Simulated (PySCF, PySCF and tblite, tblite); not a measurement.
**2‐bromotetrafluoroethyl trifluorovinyl ether (C₄BrF₇O): conformers and averaged spectra**

Which conformers does 2‐bromotetrafluoroethyl trifluorovinyl ether (C₄BrF₇O) (`FC(F)=C(F)OC(F)(F)C(F)(F)Br`) populate, and what do their averaged NMR parameters look like?

Computed with tblite 0.8.0 (tight binding) and PySCF 2.14.0 (DFT, with response routines of our own); each step states its level. Atoms count from 0 throughout.

## Step 1: The molecule as given

13 atoms, charge 0, multiplicity 1; geometry from: MMFF94s geometry.

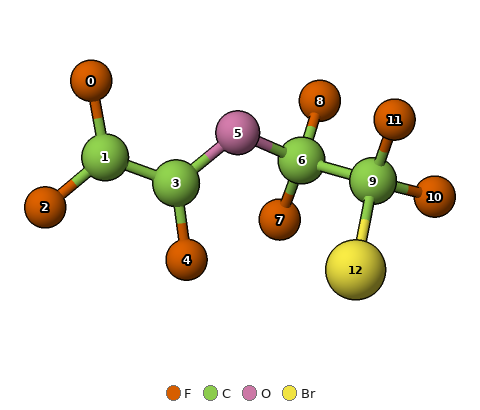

The starting geometry (fluorine orange, carbon green, oxygen pink, bromine yellow), atoms numbered.

## Step 2: GFN2-xTB relaxation, conformer 1

Job settings and geometry (Å):

```
{"job": {"xc": "GFN2-xTB", "basis": "xTB", "kind": "relax"}, "charge": 0, "multiplicity": 1}
F      2.901500    -1.496800     0.530000
C      2.564600    -0.178900     0.548400
F      3.522100     0.728800     0.866000
C      1.319700     0.216600     0.278600
F      1.041100     1.528200     0.350000
O      0.332700    -0.706100    -0.012600
C     -0.763700    -0.189600    -0.768600
F     -0.424500     0.971500    -1.388500
F     -0.950300    -1.099500    -1.772500
C     -2.073200    -0.063800     0.049100
F     -3.113000     0.256100    -0.775900
F     -2.401500    -1.257200     0.621100
Br    -1.960000     1.291200     1.457200
```

Command:

```sh
$ OMP_NUM_THREADS=1 python ens_run.py task.json out
```

The driver reads the study from task.json and runs its stages one after another.

The program printed:

```text
step      E/eV     max force
  0   -1354.25577    2.263
  1   -1354.46328    1.069
  2   -1354.51533    1.035
  3   -1354.53902    0.530
  4   -1354.56299    0.435
  5   -1354.58330    0.355
  6   -1354.58956    0.247
  7   -1354.59446    0.214
  8   -1354.59878    0.228
  9   -1354.60364    0.180
 10   -1354.60745    0.167
 11   -1354.61111    0.215
 12   -1354.61521    0.255
 13   -1354.61969    0.229
 14   -1354.62357    0.173
 15   -1354.62686    0.154
 16   -1354.63026    0.175
 17   -1354.63378    0.180
 18   -1354.63682    0.153
 19   -1354.63952    0.124
 20   -1354.64279    0.166
 21   -1354.64763    0.218
 22   -1354.65401    0.223
 23   -1354.66094    0.226
 24   -1354.66807    0.221
 25   -1354.67556    0.262
 26   -1354.68300    0.332
 27   -1354.68825    0.250
 28   -1354.69312    0.271
 29   -1354.69813    0.214
 30   -1354.70674    0.227
 31   -1354.71877    0.397
 32   -1354.73453    0.561
 33   -1354.74595    0.496
 34   -1354.75907    0.246
 35   -1354.76845    0.335
 36   -1354.77233    0.208
 37   -1354.77581    0.174
 38   -1354.77925    0.104
 39   -1354.78128    0.144
 40   -1354.78356    0.096
 41   -1354.78500    0.114
 42   -1354.78645    0.095
 43   -1354.78784    0.081
 44   -1354.78890    0.067
 45   -1354.78958    0.057
 46   -1354.79019    0.069
 47   -1354.79087    0.074
 48   -1354.79161    0.064
 49   -1354.79228    0.058
 50   -1354.79289    0.063
 51   -1354.79360    0.089
 52   -1354.79464    0.095
 53   -1354.79623    0.139
 54   -1354.79847    0.153
 55   -1354.80119    0.139
 56   -1354.80412    0.155
 57   -1354.80676    0.204
 58   -1354.81066    0.195
 59   -1354.81531    0.187
 60   -1354.81898    0.112
 61   -1354.82028    0.115
 62   -1354.82132    0.089
 63   -1354.82209    0.087
 64   -1354.82289    0.058
 65   -1354.82348    0.068
 66   -1354.82394    0.050
 67   -1354.82428    0.062
 68   -1354.82466    0.059
 69   -1354.82526    0.075
 70   -1354.82590    0.076
 71   -1354.82638    0.052
 72   -1354.82682    0.055
 73   -1354.82733    0.065
 74   -1354.82786    0.074
 75   -1354.82837    0.060
 76   -1354.82878    0.052
 77   -1354.82909    0.056
 78   -1354.82930    0.044
 79   -1354.82943    0.030
 80   -1354.82943    0.030
 81   -1354.82947    0.029
 82   -1354.82957    0.027
 83   -1354.82965    0.038
 84   -1354.82976    0.033
 85   -1354.82986    0.026
 86   -1354.82994    0.028
 87   -1354.83002    0.031
 88   -1354.83009    0.023
 89   -1354.83014    0.018
 90   -1354.83017    0.024
 91   -1354.83021    0.022
 92   -1354.83025    0.017
 93   -1354.83028    0.014
 94   -1354.83030    0.014
 95   -1354.83033    0.018
 96   -1354.83037    0.020
 97   -1354.83043    0.019
 98   -1354.83049    0.021
 99   -1354.83057    0.026
100   -1354.83067    0.032
101   -1354.83081    0.034
102   -1354.83098    0.034
103   -1354.83115    0.037
104   -1354.83132    0.039
105   -1354.83146    0.035
106   -1354.83160    0.031
107   -1354.83173    0.032
108   -1354.83187    0.031
109   -1354.83205    0.040
110   -1354.83229    0.042
111   -1354.83259    0.060
112   -1354.83289    0.056
113   -1354.83308    0.028
114   -1354.83316    0.025
115   -1354.83319    0.017
116   -1354.83321    0.022
117   -1354.83324    0.013
118   -1354.83326    0.012
119   -1354.83327    0.011
120   -1354.83329    0.011
121   -1354.83331    0.011
122   -1354.83333    0.013
123   -1354.83336    0.016
124   -1354.83341    0.021
125   -1354.83346    0.022
126   -1354.83351    0.020
127   -1354.83355    0.018
128   -1354.83358    0.015
129   -1354.83361    0.016
130   -1354.83365    0.016
131   -1354.83369    0.016
132   -1354.83372    0.015
133   -1354.83375    0.014
134   -1354.83379    0.015
135   -1354.83382    0.011
136   -1354.83385    0.012
137   -1354.83386    0.011
138   -1354.83388    0.012
139   -1354.83390    0.010
140   -1354.83391    0.007
141   -1354.83391    0.005
142   -1354.83392    0.004
143   -1354.83392    0.004
```

Relaxing gained 0.578 eV and moved the atoms by 0.69 Å on average (rms).

GFN2-xTB relaxation, conformer 2:

Job settings and geometry (Å):

```
{"job": {"xc": "GFN2-xTB", "basis": "xTB", "kind": "relax"}, "charge": 0, "multiplicity": 1}
F      2.843100     1.640000    -0.217000
C      2.404700     0.482800    -0.760600
F      3.174700    -0.152000    -1.673200
C      1.241700    -0.044600    -0.379700
F      0.854700    -1.217600    -0.930700
O      0.445700     0.569500     0.565800
C     -0.697900    -0.188500     0.940500
F     -0.311400    -1.470700     1.197800
F     -1.080100     0.299400     2.159800
C     -1.888200    -0.127800    -0.038600
F     -1.567000    -0.649300    -1.258800
F     -2.939200    -0.863100     0.418300
Br    -2.485000     1.722200    -0.290400
```

The program printed:

```text
step      E/eV     max force
  0   -1354.29644    2.077
  1   -1354.48537    0.885
  2   -1354.52863    0.910
  3   -1354.55324    0.499
  4   -1354.57391    0.359
  5   -1354.58544    0.265
  6   -1354.59012    0.194
  7   -1354.59421    0.208
  8   -1354.59784    0.192
  9   -1354.60127    0.166
 10   -1354.60398    0.147
 11   -1354.60641    0.157
 12   -1354.60850    0.154
 13   -1354.61014    0.112
 14   -1354.61144    0.100
 15   -1354.61269    0.123
 16   -1354.61388    0.124
 17   -1354.61480    0.077
 18   -1354.61547    0.067
 19   -1354.61610    0.079
 20   -1354.61686    0.110
 21   -1354.61771    0.102
 22   -1354.61847    0.083
 23   -1354.61911    0.080
 24   -1354.61972    0.076
 25   -1354.62030    0.070
 26   -1354.62079    0.070
 27   -1354.62113    0.058
 28   -1354.62140    0.052
 29   -1354.62163    0.050
 30   -1354.62184    0.050
 31   -1354.62207    0.046
 32   -1354.62237    0.049
 33   -1354.62278    0.064
 34   -1354.62329    0.067
 35   -1354.62390    0.086
 36   -1354.62466    0.089
 37   -1354.62580    0.110
 38   -1354.62761    0.159
 39   -1354.62943    0.174
 40   -1354.63122    0.126
 41   -1354.63161    0.261
 42   -1354.63465    0.120
 43   -1354.63670    0.127
 44   -1354.64270    0.717
 45   -1354.65158    0.241
 46   -1354.66170    0.286
 47   -1354.66970    0.712
 48   -1354.68547    0.351
 49   -1354.69573    0.388
 50   -1354.70034    0.661
 51   -1354.71628    0.282
 52   -1354.72268    0.232
 53   -1354.73560    0.364
 54   -1354.74304    0.239
 55   -1354.74956    0.222
 56   -1354.76320    0.272
 57   -1354.76857    0.219
 58   -1354.77544    0.194
 59   -1354.78095    0.190
 60   -1354.78477    0.143
 61   -1354.78760    0.132
 62   -1354.79048    0.170
 63   -1354.79316    0.144
 64   -1354.79559    0.149
 65   -1354.79764    0.111
 66   -1354.79935    0.112
 67   -1354.80066    0.118
 68   -1354.80228    0.126
 69   -1354.80407    0.123
 70   -1354.80619    0.104
 71   -1354.80832    0.127
 72   -1354.81038    0.136
 73   -1354.81243    0.136
 74   -1354.81448    0.141
 75   -1354.81681    0.104
 76   -1354.81845    0.089
 77   -1354.81919    0.082
 78   -1354.81961    0.050
 79   -1354.81994    0.036
 80   -1354.81994    0.036
 81   -1354.82002    0.033
 82   -1354.82023    0.037
 83   -1354.82035    0.048
 84   -1354.82049    0.042
 85   -1354.82068    0.044
 86   -1354.82096    0.074
 87   -1354.82131    0.086
 88   -1354.82168    0.073
 89   -1354.82209    0.054
 90   -1354.82257    0.072
 91   -1354.82306    0.068
 92   -1354.82343    0.049
 93   -1354.82370    0.040
 94   -1354.82399    0.062
 95   -1354.82442    0.085
 96   -1354.82501    0.094
 97   -1354.82559    0.059
 98   -1354.82604    0.049
 99   -1354.82642    0.056
100   -1354.82686    0.080
101   -1354.82733    0.072
102   -1354.82769    0.046
103   -1354.82792    0.041
104   -1354.82810    0.041
105   -1354.82830    0.046
106   -1354.82849    0.038
107   -1354.82864    0.030
108   -1354.82876    0.034
109   -1354.82888    0.043
110   -1354.82904    0.044
111   -1354.82923    0.037
112   -1354.82938    0.030
113   -1354.82947    0.027
114   -1354.82955    0.023
115   -1354.82963    0.023
116   -1354.82974    0.030
117   -1354.82991    0.045
118   -1354.83013    0.049
119   -1354.83040    0.046
120   -1354.83070    0.055
121   -1354.83099    0.052
122   -1354.83123    0.043
123   -1354.83139    0.037
124   -1354.83149    0.034
125   -1354.83157    0.028
126   -1354.83164    0.019
127   -1354.83169    0.016
128   -1354.83174    0.016
129   -1354.83179    0.021
130   -1354.83186    0.023
131   -1354.83194    0.022
132   -1354.83201    0.021
133   -1354.83207    0.019
134   -1354.83212    0.018
135   -1354.83216    0.017
136   -1354.83221    0.016
137   -1354.83225    0.015
138   -1354.83228    0.016
139   -1354.83232    0.017
140   -1354.83236    0.019
141   -1354.83240    0.021
142   -1354.83246    0.021
143   -1354.83254    0.028
144   -1354.83264    0.031
145   -1354.83278    0.032
146   -1354.83289    0.026
147   -1354.83297    0.014
148   -1354.83300    0.016
149   -1354.83301    0.016
150   -1354.83302    0.009
151   -1354.83303    0.006
152   -1354.83304    0.006
153   -1354.83304    0.007
154   -1354.83305    0.007
155   -1354.83305    0.007
156   -1354.83306    0.009
157   -1354.83308    0.010
158   -1354.83310    0.011
159   -1354.83312    0.013
160   -1354.83315    0.015
161   -1354.83320    0.021
162   -1354.83327    0.022
163   -1354.83334    0.022
164   -1354.83340    0.025
165   -1354.83346    0.023
166   -1354.83351    0.019
167   -1354.83356    0.016
168   -1354.83360    0.011
169   -1354.83361    0.009
170   -1354.83362    0.006
171   -1354.83362    0.005
172   -1354.83363    0.005
173   -1354.83363    0.004
174   -1354.83363    0.003
```

The energy fell by 0.537 eV, and the atoms moved 0.90 Å (root mean square).

**GFN2-xTB relaxation, conformer 3**

Job settings and geometry (Å):

```
{"job": {"xc": "GFN2-xTB", "basis": "xTB", "kind": "relax"}, "charge": 0, "multiplicity": 1}
F      1.918000    -0.929300    -1.015600
C      2.246300     0.244300    -0.442300
F      3.539500     0.660700    -0.529700
C      1.366500     1.002700     0.234200
F      1.861700     2.140200     0.778600
O      0.029300     0.767900     0.468600
C     -0.583700    -0.405000    -0.049800
F     -0.421000    -0.419800    -1.392000
F      0.074700    -1.491700     0.460500
C     -2.080300    -0.478800     0.332100
F     -2.635600    -1.640400    -0.117400
F     -2.243400    -0.474100     1.681300
Br    -3.076400     1.023800    -0.426100
```

The program printed:

```text
step      E/eV     max force
  0   -1354.37693    1.922
  1   -1354.56103    1.048
  2   -1354.63199    0.691
  3   -1354.66816    0.547
  4   -1354.70095    0.601
  5   -1354.71632    0.642
  6   -1354.72677    0.268
  7   -1354.73238    0.211
  8   -1354.73501    0.170
  9   -1354.73747    0.108
 10   -1354.73875    0.117
 11   -1354.74025    0.118
 12   -1354.74220    0.150
 13   -1354.74482    0.164
 14   -1354.74802    0.179
 15   -1354.75209    0.178
 16   -1354.75660    0.183
 17   -1354.76005    0.152
 18   -1354.76180    0.102
 19   -1354.76274    0.091
 20   -1354.76366    0.090
 21   -1354.76463    0.092
 22   -1354.76522    0.049
 23   -1354.76539    0.027
 24   -1354.76539    0.027
 25   -1354.76543    0.024
 26   -1354.76551    0.024
 27   -1354.76554    0.020
 28   -1354.76558    0.029
 29   -1354.76565    0.025
 30   -1354.76569    0.021
 31   -1354.76574    0.020
 32   -1354.76577    0.017
 33   -1354.76580    0.013
 34   -1354.76581    0.013
 35   -1354.76583    0.015
 36   -1354.76586    0.016
 37   -1354.76589    0.014
 38   -1354.76592    0.015
 39   -1354.76596    0.018
 40   -1354.76601    0.023
 41   -1354.76607    0.020
 42   -1354.76611    0.016
 43   -1354.76614    0.013
 44   -1354.76618    0.018
 45   -1354.76622    0.022
 46   -1354.76626    0.018
 47   -1354.76628    0.013
 48   -1354.76630    0.012
 49   -1354.76632    0.013
 50   -1354.76634    0.014
 51   -1354.76636    0.013
 52   -1354.76637    0.010
 53   -1354.76639    0.011
 54   -1354.76640    0.008
 55   -1354.76641    0.007
 56   -1354.76641    0.006
 57   -1354.76641    0.005
 58   -1354.76642    0.007
 59   -1354.76642    0.007
 60   -1354.76642    0.006
 61   -1354.76643    0.006
 62   -1354.76643    0.006
 63   -1354.76643    0.007
 64   -1354.76644    0.006
 65   -1354.76644    0.005
 66   -1354.76645    0.008
 67   -1354.76645    0.008
 68   -1354.76646    0.008
 69   -1354.76647    0.006
 70   -1354.76647    0.008
 71   -1354.76648    0.008
 72   -1354.76649    0.013
 73   -1354.76650    0.016
 74   -1354.76653    0.014
 75   -1354.76656    0.014
 76   -1354.76659    0.015
 77   -1354.76661    0.010
 78   -1354.76662    0.011
 79   -1354.76663    0.008
 80   -1354.76663    0.007
 81   -1354.76664    0.006
 82   -1354.76665    0.006
 83   -1354.76665    0.006
 84   -1354.76666    0.008
 85   -1354.76667    0.008
 86   -1354.76667    0.007
 87   -1354.76668    0.007
 88   -1354.76668    0.007
 89   -1354.76669    0.008
 90   -1354.76669    0.008
 91   -1354.76670    0.007
 92   -1354.76670    0.007
 93   -1354.76672    0.012
 94   -1354.76675    0.021
 95   -1354.76681    0.025
 96   -1354.76687    0.022
 97   -1354.76692    0.015
 98   -1354.76692    0.023
 99   -1354.76696    0.010
100   -1354.76698    0.014
101   -1354.76701    0.018
102   -1354.76703    0.013
103   -1354.76704    0.008
104   -1354.76704    0.004
105   -1354.76705    0.004
```

Gain 0.390 eV; displacement 0.18 Å root mean square.

## Step 3: GFN2-xTB relaxation, conformer 4

Job settings and geometry (Å):

```
{"job": {"xc": "GFN2-xTB", "basis": "xTB", "kind": "relax"}, "charge": 0, "multiplicity": 1}
F     -2.251400    -1.762600    -1.448200
C     -2.516600    -0.844200    -0.492700
F     -3.774500    -0.625100    -0.089700
C     -1.508300    -0.165800     0.076400
F     -1.809000     0.727000     1.053600
O     -0.205300    -0.389300    -0.299800
C      0.718300     0.434800     0.426100
F      0.387300     1.740100     0.234900
F      0.574700     0.167900     1.758600
C      2.159700     0.166300    -0.015200
F      2.494700    -1.142300     0.161400
F      2.306800     0.408100    -1.350000
Br     3.419200     1.285600     0.978900
```

The program printed:

```text
step      E/eV     max force
  0   -1354.40485    2.451
  1   -1354.61659    0.968
  2   -1354.66676    0.677
  3   -1354.68671    0.571
  4   -1354.71095    0.366
  5   -1354.72331    0.297
  6   -1354.73056    0.202
  7   -1354.73428    0.222
  8   -1354.73855    0.192
  9   -1354.74107    0.146
 10   -1354.74276    0.146
 11   -1354.74407    0.154
 12   -1354.74547    0.143
 13   -1354.74698    0.108
 14   -1354.74875    0.116
 15   -1354.75074    0.153
 16   -1354.75261    0.147
 17   -1354.75409    0.114
 18   -1354.75541    0.111
 19   -1354.75708    0.143
 20   -1354.75951    0.225
 21   -1354.76238    0.233
 22   -1354.76472    0.145
 23   -1354.76612    0.101
 24   -1354.76683    0.068
 25   -1354.76726    0.044
 26   -1354.76760    0.066
 27   -1354.76791    0.067
 28   -1354.76821    0.047
 29   -1354.76847    0.038
 30   -1354.76847    0.038
 31   -1354.76857    0.026
 32   -1354.76866    0.026
 33   -1354.76869    0.031
 34   -1354.76872    0.016
 35   -1354.76875    0.013
 36   -1354.76877    0.017
 37   -1354.76879    0.015
 38   -1354.76880    0.009
 39   -1354.76881    0.006
 40   -1354.76882    0.008
 41   -1354.76882    0.008
 42   -1354.76883    0.005
 43   -1354.76883    0.004
 44   -1354.76883    0.005
 45   -1354.76883    0.005
 46   -1354.76883    0.004
```

The energy fell by 0.364 eV, and the atoms moved 0.14 Å (root mean square).

## Step 4: Shieldings, conformer 1: B97-2/6-31G*

Job settings and geometry (Å):

```
{"job": {"xc": "B97-2", "basis": "6-31G*", "kind": "nmr", "pop": true}, "charge": 0, "multiplicity": 1}
F      2.186197    -1.678065     0.599288
C      2.408228    -0.394858     0.411536
F      3.689313    -0.123648     0.305328
C      1.437960     0.516652     0.377376
F      1.691043     1.807517     0.174206
O      0.115905     0.205395     0.570740
C     -0.697165     0.165218    -0.521980
F     -0.787668     1.355260    -1.140206
F     -0.225486    -0.691325    -1.452034
C     -2.099654    -0.281081    -0.047839
F     -2.960382    -0.284162    -1.062727
F     -2.041604    -1.518942     0.440926
Br    -2.721076     0.922525     1.327660
```

The program printed:

```text
coarse grid: 70336 points
cycle   1  E = -3500.3254863986  dE =  1.573e+00  |g| = 1.446e+00  |ddm| = 4.060e+00
cycle   2  E = -3499.6928664798  dE =  6.326e-01  |g| = 2.439e+00  |ddm| = 2.472e+00
cycle   3  E = -3500.6928181786  dE = -1.000e+00  |g| = 1.341e-01  |ddm| = 1.651e+00
cycle   4  E = -3500.6943964062  dE = -1.578e-03  |g| = 1.046e-01  |ddm| = 1.991e-01
cycle   5  E = -3500.6965528279  dE = -2.156e-03  |g| = 1.485e-02  |ddm| = 8.737e-02
cycle   6  E = -3500.6965892322  dE = -3.640e-05  |g| = 6.179e-03  |ddm| = 1.668e-02
cycle   7  E = -3500.6965975296  dE = -8.297e-06  |g| = 1.337e-03  |ddm| = 6.381e-03
final grid: 150344 points
cycle   8  E = -3500.6966255033  dE =  4.723e-07  |g| = 1.989e-03  |ddm| = 3.590e-03
cycle   9  E = -3500.6966237447  dE =  1.759e-06  |g| = 3.359e-03  |ddm| = 5.009e-03
cycle  10  E = -3500.6966263940  dE = -2.649e-06  |g| = 2.309e-04  |ddm| = 3.216e-03
cycle  11  E = -3500.6966264030  dE = -9.057e-09  |g| = 3.824e-05  |ddm| = 1.860e-04
cycle  12  E = -3500.6966264033  dE = -2.947e-10  |g| = 5.746e-06  |ddm| = 3.471e-05
converged SCF energy = -3500.6966264033

GIAO shielding tensors (ppm)
atom      isotropic    diamagn.    paramagn.     s11        s22        s33       span
  0 F      310.724     475.741    -165.017    297.612    307.309    327.251     29.639
  1 C       50.090     249.770    -199.680     13.973     53.777     82.519     68.545
  2 F      307.044     466.721    -159.677    300.703    308.787    311.642     10.939
  3 C       66.012     249.009    -182.998     38.915     70.635     88.486     49.571
  4 F      329.786     468.976    -139.190    305.154    313.671    370.533     65.379
  5 O      202.657     401.639    -198.981    171.771    216.623    219.579     47.808
  6 C       77.868     239.783    -161.915     67.542     77.281     88.781     21.239
  7 F      287.221     471.927    -184.706    213.497    288.138    360.027    146.530
  8 F      299.292     474.342    -175.050    219.015    310.565    368.295    149.280
  9 C       63.981     245.524    -181.544     42.098     67.069     82.775     40.677
 10 F      270.970     467.338    -196.368    190.817    295.236    326.857    136.041
 11 F      267.640     472.795    -205.154    188.986    292.544    321.390    132.404
 12 Br    1915.282    3120.526   -1205.244   1277.392   1510.261   2958.191   1680.799
```

It took 43 s on 1 thread of Arm Neoverse V1, shared host; peak memory 1.1 GiB.

This run: HOMO -7.30 eV, LUMO -0.87 eV; dipole 0.55 D.

## Step 5: Single-point energy, conformer 1: PBE0/def2-SVP

The job, as its differences from that of step 4:

```diff
@@ -1,2 +1,2 @@
-{"job": {"xc": "B97-2", "basis": "6-31G*", "kind": "nmr", "pop": true}, "charge": 0, "multiplicity": 1}
+{"job": {"xc": "PBE0", "basis": "def2-SVP", "kind": "sp"}, "charge": 0, "multiplicity": 1}
 F      2.186197    -1.678065     0.599288
```

The program printed:

```text
coarse grid: 70336 points
cycle   1  E = -3498.0692712191  dE =  1.499e+00  |g| = 1.399e+00  |ddm| = 4.242e+00
cycle   2  E = -3497.5493384114  dE =  5.199e-01  |g| = 2.257e+00  |ddm| = 2.729e+00
cycle   3  E = -3498.4190850587  dE = -8.697e-01  |g| = 1.275e-01  |ddm| = 1.750e+00
cycle   4  E = -3498.4205240519  dE = -1.439e-03  |g| = 9.277e-02  |ddm| = 1.938e-01
cycle   5  E = -3498.4221636835  dE = -1.640e-03  |g| = 1.489e-02  |ddm| = 8.411e-02
cycle   6  E = -3498.4221970613  dE = -3.338e-05  |g| = 5.477e-03  |ddm| = 1.526e-02
cycle   7  E = -3498.4222033075  dE = -6.246e-06  |g| = 1.080e-03  |ddm| = 5.771e-03
final grid: 150344 points
cycle   8  E = -3498.4221587495  dE =  2.589e-07  |g| = 1.547e-03  |ddm| = 3.212e-03
cycle   9  E = -3498.4221578065  dE =  9.429e-07  |g| = 2.538e-03  |ddm| = 4.055e-03
cycle  10  E = -3498.4221592881  dE = -1.482e-06  |g| = 1.335e-04  |ddm| = 2.544e-03
cycle  11  E = -3498.4221592914  dE = -3.361e-09  |g| = 2.852e-05  |ddm| = 1.255e-04
cycle  12  E = -3498.4221592916  dE = -1.528e-10  |g| = 4.635e-06  |ddm| = 2.861e-05
converged SCF energy = -3498.4221592916
```

It took 18 s on 1 thread of Arm Neoverse V1, shared host; peak memory 0.88 GiB.

In short: HOMO -7.86 eV, LUMO -0.72 eV; dipole 0.61 D.

[end of part 1 of 3]
